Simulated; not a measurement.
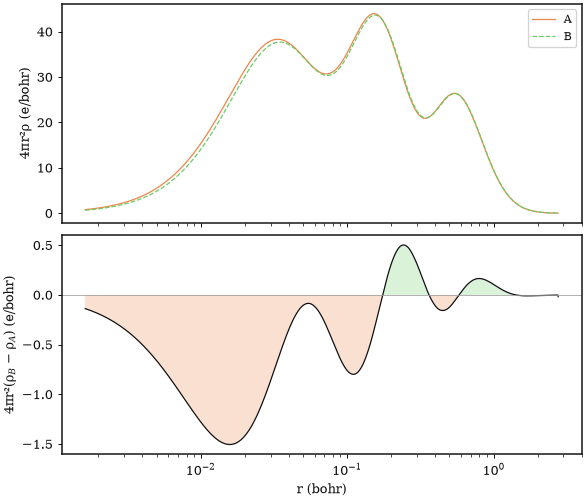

The Ga⁴⁺ ion in [Ar] 3d9 (open shells shared over both j by 2j + 1) was computed with two values of the speed of light (atomic units): c = 116.481; c = 274.072. All numbers are computed, not measured: Dirac Kohn-Sham, PBE, spin-unpolarised, spherical densities, point nucleus (the in-house radial solver).

The plot shows both radial densities and the radial density of run B less that of run A; on the logarithmic r axis, areas aren't charges.

> Assign A and B and describe the change of the density.

A is c = 116.481; B is c = 274.072. B holds 0.13 electrons more than A where the difference is positive (most at r = 0.24 bohr) and 0.13 electrons fewer where it is negative (most at r = 0.016 bohr), with no net change.

Timing: two timed runs behind this needed 0.12 s of wall time each, on one thread (processor not recorded).
